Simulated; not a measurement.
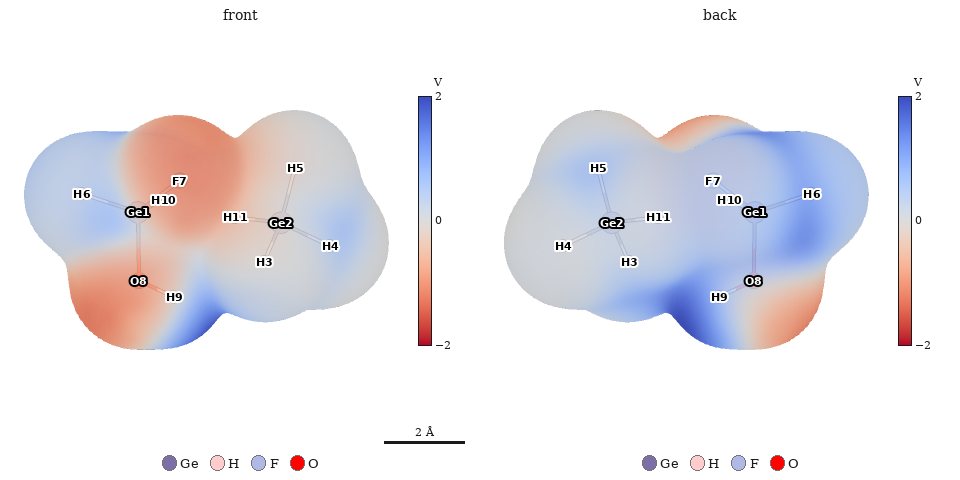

FGeH$_{3}$O···GeH$_{4}$. The electrostatic potential painted on the density surface at 0.001 e/bohr³, seen from the front and from behind; the colour scale runs from red (negative) to blue (positive).

The calculation used an electronic-structure code, RKS PBE0/def2-SVP.

The calculation's input:

```
crystal:
  periodic: [false, false, false]
  atoms:
    - { symbol: Ge, position_ang: [0.0, 0.0, 0.0] }
    - { symbol: Ge, position_ang: [0.0, 0.0, 2.75] }
    - { symbol: H, position_ang: [-1.3958, -0.4318, 3.2674] }
    - { symbol: H, position_ang: [1.0719, -0.9929, 3.2674] }
    - { symbol: H, position_ang: [0.324, 1.4247, 3.2674] }
    - { symbol: H, position_ang: [1.4616, 0.0, -0.5162] }
    - { symbol: F, position_ang: [-0.7913, 1.3709, -0.5594] }
    - { symbol: O, position_ang: [-0.8337, -1.4443, -0.5894] }
    - { symbol: H, position_ang: [-1.2883, -1.91, 0.183] }
    - { symbol: H, position_ang: [0.6884, -1.615, 0.5833] }
    - { symbol: H, position_ang: [0.6076, -1.4255, 1.5485] }
basis:
  gaussian: { orbitals: def2-SVP }
hamiltonian:
  xc: pbe0
relax:
  f_tol: 0.15
  max_steps: 25
  restrain:
    - { distance: [0, 9], at: 1.55, k: 30.0 }
    - { distance: [10, 1], at: 1.55, k: 30.0 }
    - { distance: [0, 1], at: 3.6, k: 30.0 }
    - { distance: [10, 9], at: 1.86, k: 30.0 }
output:
  orbitals: {}
```

Launched as:

```sh
dft run input.yaml --threads 4 --pin off --max-ram 5120MiB --backend cpu --events-out ev --progress --plain --runs-dir out
```

The fields are those of the run's last geometry, not of the input's.

Which sites attract a positive test charge, and which a negative one?

A positive charge is drawn to the negative regions and a negative charge to the positive ones. The most negative region (about −1.2 V) lies over O8, the most positive (about +1.9 V) over H9. O8 is a likely acceptor of a hydrogen bond.

Timing: the PBE0/def2-SVP relaxation behind this (11 atoms in its input) needed 35 s of wall time on 4 threads of Intel Xeon 6975P-C (Granite Rapids), with a peak memory of 0.38 GiB. The host was shared, and the program was a development build.
